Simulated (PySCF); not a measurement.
```xyz
6

Al   -0.0508   -0.0006   -0.8199
C     0.1127   -0.0051    1.3521
O     0.1533    0.0021    2.4701
F     1.5666    0.0152   -1.1763
F    -0.9010    1.4196   -0.9012
F    -0.8807   -1.4312   -0.9249
```

Geometry: PBE0-D3(BJ)/def2-SVP.

All numbers below come from PBE0/pcSseg-1 Al:pcSseg-2, SCF density, gas phase, non-relativistic (PySCF 2.14.0).

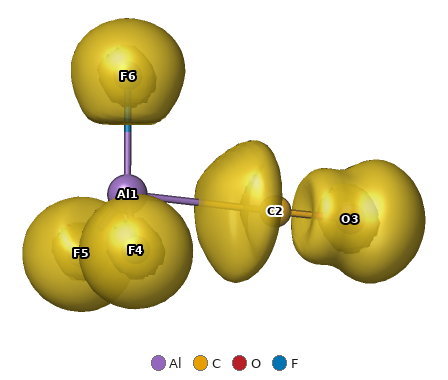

CAlF3O (Al(CO)F3). Isosurface of the electron localisation function at 0.75 (yellow), seen at a tilt. Core shells and regions of very low density are left out.

### What do the ELF domains correspond to?

The surface consists of one lobe of the valence shell of C pointing towards Al (polar bonds), one region on O in which the atom's valence shell and bonds are merged and three regions wrapped around F (the valence shell of each). Along the contacts the grid gives the following. C–O (1.12 Å): the ELF peaks at about 0.85 between the atoms: a multiple bond. Al–F (1.66 Å): the ELF peaks at about 0.85 in the valence shell of F, 0.6 Å from its nucleus, and is about 0.30 at the midpoint.

The PBE0/pcSseg-1 Al:pcSseg-2 NMR shielding run behind this (6 atoms in its input) took 12 s of wall time on one thread (processor not recorded).
